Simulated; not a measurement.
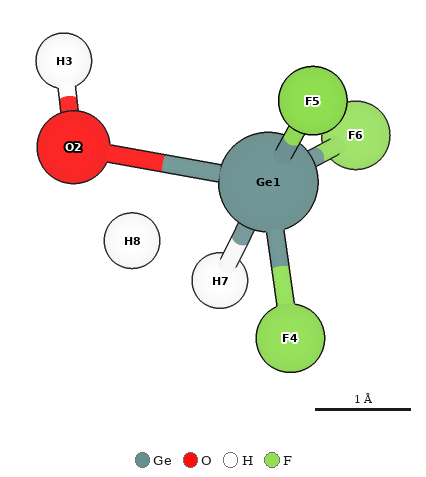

Fig. 1: The input geometry (ball-and-stick view, seen at a tilt; atoms are numbered from 1 in the order of the input). Sticks mark near contacts.

# GeH$_{3}$OF$_{3}$: geometry relaxation (part 1 of 2)

System: GeH$_{3}$OF$_{3}$.
Method: RKS r2SCAN-D4/def2-SVP.

The input holds or restrains some coordinates. It belongs to a series of runs on one base structure; here: pulled along the bonds that form and break, towards end B. Figures and captions count atoms from 1; the log counts them from 0 in places.

**Input file**
```yaml
crystal:
  periodic: [false, false, false]
  atoms:
    - { symbol: Ge, position_ang: [0.0, 0.0, 0.0] }
    - { symbol: O, position_ang: [0.0, 0.0, 2.12] }
    - { symbol: H, position_ang: [-0.9095, -0.2814, 2.4571] }
    - { symbol: F, position_ang: [1.5842, 0.0, -0.5594] }
    - { symbol: F, position_ang: [-0.7913, 1.3709, -0.5594] }
    - { symbol: F, position_ang: [-0.7913, -1.3709, -0.5594] }
    - { symbol: H, position_ang: [0.9656, -1.4663, 0.5833] }
    - { symbol: H, position_ang: [0.7487, -1.1369, 1.5265] }
basis:
  gaussian: { orbitals: def2-SVP }
hamiltonian:
  xc: r2scan
  dispersion: d4
relax:
  f_tol: 0.15
  max_steps: 25
  restrain:
    - { distance: [0, 6], at: 1.55, k: 30.0 }
    - { distance: [7, 1], at: 1.01, k: 30.0 }
    - { distance: [0, 1], at: 2.97, k: 30.0 }
    - { distance: [7, 6], at: 1.86, k: 30.0 }
output:
  orbitals: {}
```

Run on 4 threads of Intel Xeon (Sapphire Rapids), 16 GiB of memory available, shared host.

Run as:
```bash
dft run input.yaml --threads 4 --pin off --max-ram 5120MiB --backend cpu --events-out ev --progress --plain --runs-dir out
```

**Log**
```
The last accepted step is kept in [file] (removed where the run ends without a failure and the disk answers)
Engine: dft, x86_64-unknown-linux-gnu
Functional definition: r2SCAN
  parameter k0 = 0.174
  parameter k1 = 0.065
  parameter a1 = 4.9479
  exchange = r2scan_x(k0 = k0, k1 = k1, a1 = a1)
  correlation = r2scan_c
1112 factors; their error is unknown
mean field evaluation 1: about -66737.0710 eV, gradient 7.1e1 eV
mean field evaluation 2: about -66700.6636 eV, gradient 1.5e2 eV
mean field evaluation 4: about -66745.0632 eV, gradient 8.2e0 eV
mean field evaluation 8: about -66745.1777 eV, gradient 2.2e-1 eV
mean field evaluation 16: about -66745.1082 eV, gradient 5.4e-4 eV
mean field -66745.10819928 eV, -2452.8374848642 hartree, gradient 4.2e-5 eV, S^2 0.000000; 0 other end points of the search recorded, 0 dependent functions left out
the calculation of the forces begins
reference -66745.10820786 eV, -2452.8374851795 hartree; 35, 35 occupied and 68, 68 virtual orbitals, 1112 factors
relax step   1: F+E_penalty+E_count = -66745.14223517 eV  Δ(F+E_penalty+E_count) = +0.000e0 eV  max|allowed force component| = 4.384e0 eV/Å  E_restraint = 26.09793899 eV  max|allowed force component, restraints' pulls added| = 2.649e1 eV/Å  Δτ_max = 0.0000 Å  (29 SCF iters, accepted)
  distance Ge 0 - H 6 = 1.8500 Å
  distance H 7 - O 1 = 1.4850 Å
  distance Ge 0 - O 1 = 2.1200 Å
  distance H 7 - H 6 = 1.0223 Å
these checks for a lower state are left out or cut short: starts, cluster_reference, orbital_swaps, neighbouring_geometries, increment
1112 factors; their error is unknown
mean field -66744.09507516 eV, -2452.8002532398 hartree, gradient 1.0e-5 eV, S^2 0.000000; 0 other end points of the search recorded, 0 dependent functions left out
[... from here on the field's lines of each further geometry are left out, up to the last ...]
relax step   2: F+E_penalty+E_count = -66744.12820961 eV  Δ(F+E_penalty+E_count) = +1.014e0 eV  max|allowed force component| = 4.032e0 eV/Å  E_restraint = 12.25772403 eV  max|allowed force component, restraints' pulls added| = 1.815e1 eV/Å  Δτ_max = 0.1949 Å  (38 SCF iters, accepted)
relax step   3: F+E_penalty+E_count = -66744.41103395 eV  Δ(F+E_penalty+E_count) = -2.828e-1 eV  max|allowed force component| = 3.444e0 eV/Å  E_restraint = 4.05619661 eV  max|allowed force component, restraints' pulls added| = 1.027e1 eV/Å  Δτ_max = 0.1948 Å  (39 SCF iters, accepted)
relax step   4: F+E_penalty+E_count = -66745.44681204 eV  Δ(F+E_penalty+E_count) = -1.036e0 eV  max|allowed force component| = 2.341e0 eV/Å  E_restraint = 0.48336426 eV  max|allowed force component, restraints' pulls added| = 4.995e0 eV/Å  Δτ_max = 0.1945 Å  (35 SCF iters, accepted)
relax step   5: F+E_penalty+E_count = -66746.39565575 eV  Δ(F+E_penalty+E_count) = -9.488e-1 eV  max|allowed force component| = 9.251e-1 eV/Å  E_restraint = 0.06335342 eV  max|allowed force component, restraints' pulls added| = 1.425e0 eV/Å  Δτ_max = 0.1946 Å  (36 SCF iters, accepted)
relax step   6: F+E_penalty+E_count = -66746.93848114 eV  Δ(F+E_penalty+E_count) = -5.428e-1 eV  max|allowed force component| = 1.334e0 eV/Å  E_restraint = 0.00436584 eV  max|allowed force component, restraints' pulls added| = 1.055e0 eV/Å  Δτ_max = 0.1948 Å  (34 SCF iters, accepted)
relax step   7: F+E_penalty+E_count = -66747.24756742 eV  Δ(F+E_penalty+E_count) = -3.091e-1 eV  max|allowed force component| = 2.540e0 eV/Å  E_restraint = 0.00975250 eV  max|allowed force component, restraints' pulls added| = 2.841e0 eV/Å  Δτ_max = 0.1948 Å  (33 SCF iters, accepted)
relax step   8: F+E_penalty+E_count = -66747.50600920 eV  Δ(F+E_penalty+E_count) = -2.584e-1 eV  max|allowed force component| = 1.729e0 eV/Å  E_restraint = 0.00492804 eV  max|allowed force component, restraints' pulls added| = 1.487e0 eV/Å  Δτ_max = 0.1999 Å  (34 SCF iters, accepted)
relax step   9: F+E_penalty+E_count = -66747.61470474 eV  Δ(F+E_penalty+E_count) = -1.087e-1 eV  max|allowed force component| = 1.013e0 eV/Å  E_restraint = 0.01326985 eV  max|allowed force component, restraints' pulls added| = 3.702e-1 eV/Å  Δτ_max = 0.2000 Å  (34 SCF iters, accepted)
relax step  10: F+E_penalty+E_count = -66747.65646563 eV  Δ(F+E_penalty+E_count) = -4.176e-2 eV  max|allowed force component| = 7.551e-1 eV/Å  E_restraint = 0.01611745 eV  max|allowed force component, restraints' pulls added| = 8.112e-2 eV/Å  Δτ_max = 0.2000 Å  (33 SCF iters, accepted)
relax step  11: F+E_penalty+E_count = -66747.69908793 eV  Δ(F+E_penalty+E_count) = -4.262e-2 eV  max|allowed force component| = 7.621e-1 eV/Å  E_restraint = 0.04834496 eV  max|allowed force component, restraints' pulls added| = 8.732e-1 eV/Å  Δτ_max = 0.1961 Å  (33 SCF iters, accepted)
relax step  12: F+E_penalty+E_count = -66747.74423712 eV  Δ(F+E_penalty+E_count) = -4.515e-2 eV  max|allowed force component| = 7.153e-1 eV/Å  E_restraint = 0.01894518 eV  max|allowed force component, restraints' pulls added| = 2.023e-1 eV/Å  Δτ_max = 0.1996 Å  (34 SCF iters, accepted)
relax step  13: F+E_penalty+E_count = -66747.75982740 eV  Δ(F+E_penalty+E_count) = -1.559e-2 eV  max|allowed force component| = 6.451e-1 eV/Å  E_restraint = 0.02005539 eV  max|allowed force component, restraints' pulls added| = 1.771e-1 eV/Å  Δτ_max = 0.1053 Å  (28 SCF iters, accepted)
relax step  14: F+E_penalty+E_count = -66747.67026970 eV  Δ(F+E_penalty+E_count) = +8.956e-2 eV  max|allowed force component| = 2.244e0 eV/Å  E_restraint = 0.00498345 eV  max|allowed force component, restraints' pulls added| = 2.244e0 eV/Å  Δτ_max = 0.1951 Å  (33 SCF iters, rejected (line search))
relax step  15: F+E_penalty+E_count = -66747.76902472 eV  Δ(F+E_penalty+E_count) = -9.197e-3 eV  max|allowed force component| = 7.089e-1 eV/Å  E_restraint = 0.01793773 eV  max|allowed force component, restraints' pulls added| = 9.179e-2 eV/Å  Δτ_max = 0.0929 Å  (28 SCF iters, accepted)
relax step  16: F+E_penalty+E_count = -66747.77321070 eV  Δ(F+E_penalty+E_count) = -4.186e-3 eV  max|allowed force component| = 7.602e-1 eV/Å  E_restraint = 0.01484385 eV  max|allowed force component, restraints' pulls added| = 2.394e-1 eV/Å  Δτ_max = 0.0963 Å  (29 SCF iters, accepted)
relax step  17: F+E_penalty+E_count = -66747.78089893 eV  Δ(F+E_penalty+E_count) = -7.688e-3 eV  max|allowed force component| = 7.146e-1 eV/Å  E_restraint = 0.01719490 eV  max|allowed force component, restraints' pulls added| = 9.859e-2 eV/Å  Δτ_max = 0.0633 Å  (28 SCF iters, accepted)
relax step  18: F+E_penalty+E_count = -66747.77169268 eV  Δ(F+E_penalty+E_count) = +9.206e-3 eV  max|allowed force component| = 1.084e0 eV/Å  E_restraint = 0.01327784 eV  max|allowed force component, restraints' pulls added| = 9.463e-1 eV/Å  Δτ_max = 0.1950 Å  (28 SCF iters, rejected (line search))
relax step  19: F+E_penalty+E_count = -66747.78426398 eV  Δ(F+E_penalty+E_count) = -3.365e-3 eV  max|allowed force component| = 7.969e-1 eV/Å  E_restraint = 0.01546329 eV  max|allowed force component, restraints' pulls added| = 2.284e-1 eV/Å  Δτ_max = 0.0953 Å  (28 SCF iters, accepted)
relax step  20: F+E_penalty+E_count = -66747.78795955 eV  Δ(F+E_penalty+E_count) = -3.696e-3 eV  max|allowed force component| = 8.695e-1 eV/Å  E_restraint = 0.01526651 eV  max|allowed force component, restraints' pulls added| = 2.334e-1 eV/Å  Δτ_max = 0.0970 Å  (28 SCF iters, accepted)
relax step  21: F+E_penalty+E_count = -66747.78865313 eV  Δ(F+E_penalty+E_count) = -6.936e-4 eV  max|allowed force component| = 8.639e-1 eV/Å  E_restraint = 0.01542874 eV  max|allowed force component, restraints' pulls added| = 2.001e-1 eV/Å  Δτ_max = 0.0080 Å  (30 SCF iters, accepted)
relax step  22: F+E_penalty+E_count = -66747.78903991 eV  Δ(F+E_penalty+E_count) = -3.868e-4 eV  max|allowed force component| = 9.257e-1 eV/Å  E_restraint = 0.01471637 eV  max|allowed force component, restraints' pulls added| = 2.071e-1 eV/Å  Δτ_max = 0.0739 Å  (29 SCF iters, accepted)
the calculation of the forces begins
reference -66747.76186393 eV, -2452.9350052416 hartree; 35, 35 occupied and 68, 68 virtual orbitals, 1112 factors
relax step  23: F+E_penalty+E_count = -66747.79218263 eV  Δ(F+E_penalty+E_count) = -3.143e-3 eV  max|allowed force component| = 8.340e-1 eV/Å  E_restraint = 0.01617593 eV  max|allowed force component, restraints' pulls added| = 1.238e-2 eV/Å  Δτ_max = 0.0359 Å  (29 SCF iters, accepted)
  distance Ge 0 - H 6 = 1.5376 Å
  distance H 7 - O 1 = 0.9845 Å
  distance Ge 0 - O 1 = 2.9608 Å
  distance H 7 - H 6 = 1.8737 Å
1112 factors; their error is unknown
mean field evaluation 192: about -66747.8189 eV, gradient 1.3e-1 eV
```

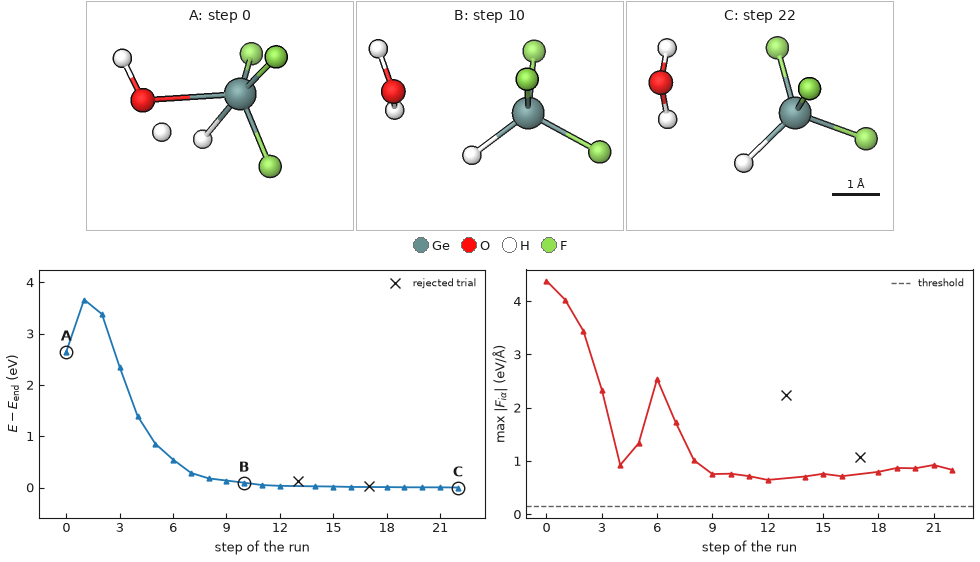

Fig. 2: Frames of the restrained relaxation (ball-and-stick view, seen at a tilt) above the curves, on which the letters mark them (the first geometry is step 0 here and step 1 in the log).

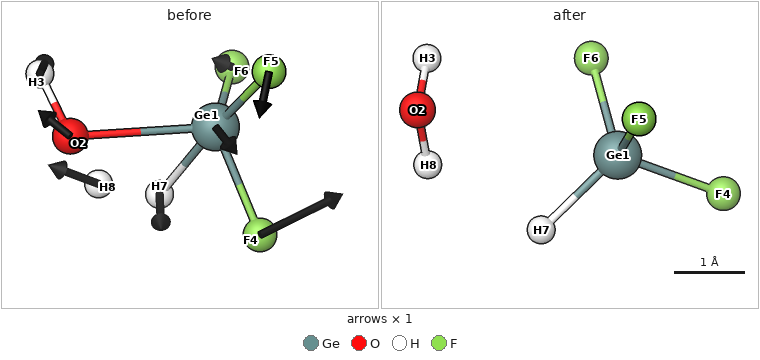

Fig. 3: Before (left) and after (right) the restrained relaxation, at one scale (ball-and-stick view, seen at a tilt). The black arrows give the displacements, at true length. After 22 geometry steps the energy has fallen by 2.650 eV. The largest force component goes from 4.4 to 0.83 eV/Å. The line search rejected the trial steps at points 13, 17 (counted from 0) and went back. F4 moves most after the best rigid fit: 1.48 Å. Largest moves by element: F 1.48 Å, H 1.12 Å, O 0.65 Å, Ge 0.56 Å. Among the contacts that change: Ge1–O2 2.120 → 2.961 Å, O2–H8 1.485 → 0.984 Å, Ge1–H7 1.850 → 1.538 Å, O2–H3 1.010 → 0.969 Å. New bonds form: O2–H8 (1.49 → 0.98 Å). Bonds break: Ge1–O2 (2.12 → 2.96 Å). Among the angles that change: F5–Ge1–H7 176.6° → 115.4°, F4–Ge1–H7 67.2° → 111.8°, F6–Ge1–H7 72.8° → 110.5°. (Atoms are counted from 1 in the order of the input.)

```
mean field -66747.76185536 eV, -2452.9350049264 hartree, gradient 5.6e-6 eV, S^2 0.000000; 1 other end points of the search recorded, 0 dependent functions left out
the calculation of the forces begins
reference -66747.76186393 eV, -2452.9350052416 hartree; 35, 35 occupied and 68, 68 virtual orbitals, 1112 factors
Total energy: -66747.79219121 eV, -2452.9361197483 hartree
Atom 0 at     0.455939    -0.135113    -0.317694 Å, force     0.155693    -0.124753     0.542990 eV/Å
Atom 1 at    -0.417151    -0.367161     2.501916 Å, force     0.682990    -0.423938    -0.437968 eV/Å
Atom 2 at    -1.157117    -0.904722     2.181360 Å, force     0.000160     0.006132     0.000866 eV/Å
Atom 3 at     1.113821    -0.414052    -1.879592 Å, force    -0.001989    -0.000334     0.002037 eV/Å
Atom 4 at     0.005887     1.515206    -0.302858 Å, force     0.000109    -0.003295     0.001164 eV/Å
Atom 5 at    -0.982901    -1.082399    -0.262213 Å, force     0.000592     0.000249     0.000520 eV/Å
Atom 6 at     1.426196    -0.564599     0.795082 Å, force    -0.003583     0.185792    -0.604109 eV/Å
Atom 7 at     0.361726    -0.931760     2.292700 Å, force    -0.833972     0.360146     0.494499 eV/Å
Dipole moment:     0.261493    -0.438987     0.294790 e Å
```

**Trajectory as extended XYZ (Å, eV, eV/Å), 23 frames, from step=1 to step=23**
```
8
Properties=species:S:1:pos:R:3:forces:R:3 step=1 energy=-66745.14224
Ge    0.0000    0.0000    0.0000    0.6794  -1.0715   4.3837
O     0.0000    0.0000    2.1200   -1.7599   0.2837  -1.9379
H    -0.9095   -0.2814    2.4571    1.3310   0.5245  -0.5977
F     1.5842    0.0000   -0.5594    1.3110   1.3777  -1.2935
F    -0.7913    1.3709   -0.5594   -0.5006   0.8264  -0.2523
F    -0.7913   -1.3709   -0.5594   -1.6062  -0.6279  -1.0097
H     0.9656   -1.4663    0.5833    0.1286  -0.3990   3.1015
H     0.7487   -1.1369    1.5265    0.4167  -0.9139  -2.3940
8
Properties=species:S:1:pos:R:3:forces:R:3 step=2 energy=-66744.12821
Ge    0.0298   -0.0440   -0.0942    0.9477  -1.1419   4.0322
O     0.0340   -0.0522    2.2451    0.0014  -0.8114  -2.3828
H    -0.9092   -0.2806    2.4581    0.9435  -0.1990  -0.0478
F     1.6143    0.0120   -0.5847    2.5130   2.0567  -2.1710
F    -0.7903    1.3690   -0.5605   -0.1698   0.1889   0.0388
F    -0.8126   -1.3913   -0.5804   -2.6619  -1.1573  -1.6810
H     0.9611   -1.4621    0.4476   -0.2998  -0.0051   2.5426
H     0.6793   -1.0353    1.6777   -1.2741   1.0691  -0.3311
8
Properties=species:S:1:pos:R:3:forces:R:3 step=3 energy=-66744.41103
Ge    0.0698   -0.0990   -0.2012    0.6082  -0.8033   3.4441
O     0.0700   -0.1043    2.3590    0.6830  -1.4585  -2.0399
H    -0.8995   -0.2906    2.4624    1.1448  -0.4796  -0.0990
F     1.6578    0.0425   -0.6230    3.2889   2.4466  -2.6153
F    -0.7862    1.3607   -0.5548    0.2833  -0.5750   0.1947
F    -0.8540   -1.4110   -0.6099   -3.2992  -1.4736  -2.0896
H     0.9460   -1.4470    0.3498   -0.5689   0.2652   1.7246
H     0.6023   -0.9358    1.8264   -2.1402   2.0782   1.4804
8
Properties=species:S:1:pos:R:3:forces:R:3 step=4 energy=-66745.44681
Ge    0.1226   -0.1732   -0.3043    0.4206  -0.5809   2.2357
O     0.0989   -0.1435    2.5018   -0.9476   0.4364  -0.5035
H    -0.8751   -0.3101    2.4635    1.0517  -0.1728   0.0924
F     1.7282    0.1141   -0.7116    1.8650   2.0016  -2.0812
F    -0.7658    1.3232   -0.5416    0.6950  -1.2271   0.2898
F    -0.9390   -1.4314   -0.6830   -2.3414  -0.4982  -1.6880
H     0.9144   -1.4155    0.3036   -0.4714   0.2741   1.3575
H     0.5222   -0.8481    1.9804   -0.2718  -0.2333   0.2974
8
Properties=species:S:1:pos:R:3:forces:R:3 step=5 energy=-66746.39566
Ge    0.1738   -0.2398   -0.3207    0.6194  -0.7334   0.4260
O     0.0797   -0.1297    2.5944   -0.5407   0.1421  -0.7259
H    -0.8763   -0.3144    2.4878    0.5296  -0.0448   0.2083
F     1.7546    0.2110   -0.8782   -0.2973   0.6571  -0.9251
F    -0.7191    1.2423   -0.5060    0.4795  -0.7850   0.4610
F    -1.0209   -1.4010   -0.8236   -0.3687   0.5401  -0.7666
H     0.9035   -1.4192    0.3717   -0.3092   0.3404   0.8951
H     0.5111   -0.8339    2.0832   -0.1126  -0.1166   0.4273
```

Timing: the r2SCAN-D4/def2-SVP relaxation behind this (8 atoms in its input) needed 23 s on 4 threads of Intel Xeon Platinum 8488C (Sapphire Rapids). The machine was shared with other jobs. The program was a development build.
